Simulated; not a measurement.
**C2H6O2 (ethylene glycol): B2PLYP/6-31G(d) (spherical functions)**

What is the electronic atomisation energy of C2H6O2 (ethylene glycol) at B2PLYP/6-31G* (spherical functions)? 

The results are computed with an electronic-structure code.

## 1. Starting point

C2H6O2 has 10 atoms, charge 0, and is taken as a singlet. SMILES: `OCCO`. The shape is that of a PBE0-D4/def2-TZVP optimisation.

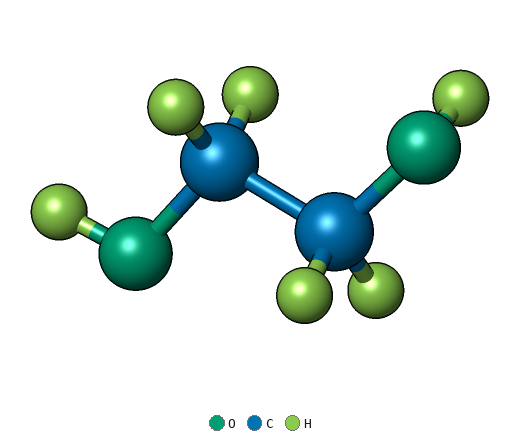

The structure, seen from a chosen angle (oxygen teal, carbon blue, hydrogen green).

## 2. A single-point energy at B2PLYP/6-31G(d) (spherical functions)

File molecule.yaml:

```yaml
crystal:
  periodic: [false, false, false]
  atoms:
    - {symbol: O, position_ang: [-1.732000, 0.054800, -0.233100]}
    - {symbol: C, position_ang: [-0.380800, 0.456800, -0.281400]}
    - {symbol: C, position_ang: [0.425300, -0.548600, 0.513500]}
    - {symbol: O, position_ang: [1.797400, -0.224600, 0.528400]}
    - {symbol: H, position_ang: [-2.268700, 0.718300, -0.670600]}
    - {symbol: H, position_ang: [-0.233000, 1.454800, 0.151200]}
    - {symbol: H, position_ang: [-0.009800, 0.482600, -1.318200]}
    - {symbol: H, position_ang: [0.244000, -1.555600, 0.116200]}
    - {symbol: H, position_ang: [0.091100, -0.540900, 1.552900]}
    - {symbol: H, position_ang: [2.149700, -0.348800, -0.356200]}
basis:
  gaussian:
    orbitals: 6-31G_st_-spherical.json
hamiltonian:
  xc: {name: B2PLYP}
correlation:
  frozen_orbitals: {C: 1, H: 0, O: 1}
accuracy: high
output: {orbitals: {seedname: orbitals}}
```

The basis set 6-31G* is read from a file made from the Basis Set Exchange's data (not shown).

Started as:

```
$ dft run molecule.yaml --threads 1 --pin off --max-ram 3480MiB --events-out events.jsonl --progress --plain --runs-dir runs
```

Log:

```text
Warning: RAYON_NUM_THREADS=1 ignored (pool sized by the plan → 1); use --threads N
Functional definition: B2PLYP
  name "B2PLYP"
  parameter a = 0.53
  parameter c = 0.27
  exchange = (1 - a)*b88_x + a*exact_x
  correlation = (1 - c)*lyp_c + c*(mp2_os + mp2_ss)
1646 factors; integrals over basis functions are off by at most 3.9e-9 eV
mean field evaluation 1: about -6249.2688 eV, gradient 4.4e1 eV
mean field evaluation 2: about -6249.2673 eV, gradient 4.4e1 eV
mean field evaluation 4: about -6252.8826 eV, gradient 3.2e0 eV
mean field evaluation 8: about -6252.9025 eV, gradient 1.7e-2 eV
mean field evaluation 16: about -6252.9025 eV, gradient 8.8e-6 eV
mean field -6252.90251576 eV, -229.7899290845 hartree, gradient 4.4e-8 eV, S^2 0.000000; 0 other end points of the search recorded, 0 dependent functions left out
4 core orbitals not correlated: weight in the atoms' cores, before any rotation towards them, 1.000 or more for the frozen orbitals, at most 0.000 for the correlated occupied ones
reference -6252.90253612 eV, -229.7899298327 hartree; 13, 13 occupied and 51, 51 virtual orbitals, 1646 factors
second order -20.08496341 eV of doubles, -0.00000000 eV of singles
Total energy: -6258.32547624 eV, -229.9892192063 hartree
```

Wall time 7.2 s (1 thread of Arm Neoverse V1, shared host); peak memory 0.2 GiB.

## 3. The C atom at the same level

File molecule.yaml:

```yaml
crystal:
  periodic: [false, false, false]
  atoms:
    - {symbol: C, position_ang: [0.000000, 0.000000, 0.000000]}
basis:
  gaussian:
    orbitals: 6-31G_st_-spherical.json
magnetization:
  spin_polarized: true
  initial_magnetization: 2
hamiltonian:
  xc: {name: B2PLYP}
correlation:
  frozen_orbitals: {C: 1}
accuracy: high
```

The basis set 6-31G* is read from a file made from the Basis Set Exchange's data (not shown).

Run the same way, it converges to -37.80871 Eh (log not shown).

## 4. The H atom at the same level

File input.yaml:

```yaml
crystal:
  periodic: [false, false, false]
  atoms:
    - {symbol: H, position_ang: [0.000000, 0.000000, 0.000000]}
basis:
  gaussian: {orbitals: "6-31G*"}
magnetization: {spin_polarized: true, initial_magnetization: 1}
hamiltonian: {xc: {name: B2PLYP}}
correlation: {frozen_orbitals: {H: 0}}
accuracy: high
```

Run the same way, it converges to -0.49692 Eh (log not shown).

## 5. The O atom, same level

File run.yaml:

```yaml
crystal:
  periodic: [false, false, false]
  atoms:
    - symbol: O
      position_ang: [0.000000, 0.000000, 0.000000]
basis:
  gaussian:
    orbitals: 6-31G_st_-spherical.json
magnetization:
  spin_polarized: true
  initial_magnetization: 2
hamiltonian:
  xc: {name: B2PLYP}
correlation:
  frozen_orbitals: {O: 1}
accuracy: high
```

The basis set 6-31G* is read from a file made from the Basis Set Exchange's data (not shown).

Run the same way, it converges to -75.00324 Eh (log not shown).

## 6. Summary of results

Level: B2PLYP/6-31G* (spherical functions), 4 core orbitals frozen.

| quantity | value |
| --- | --- |
| molecule: total energy | -229.98922 Eh |
| molecule: HOMO energy (SCF part's orbitals) | -9.28 eV |
| molecule: LUMO energy (SCF part's orbitals) | 3.45 eV |
| molecule: HOMO–LUMO gap (SCF part's orbitals) | 12.73 eV |
| C atom: total energy | -37.80871 Eh |
| C atom: ⟨S²⟩ | 2.003 |
| H atom: total energy | -0.49692 Eh |
| H atom: ⟨S²⟩ | 0.750 |
| O atom: total energy | -75.00324 Eh |
| O atom: ⟨S²⟩ | 2.003 |
| electronic atomisation energy | 37.655 eV |

Taking the molecule apart into free atoms costs 37.66 eV (868 kcal/mol), before zero-point energy and without spin-orbit coupling.
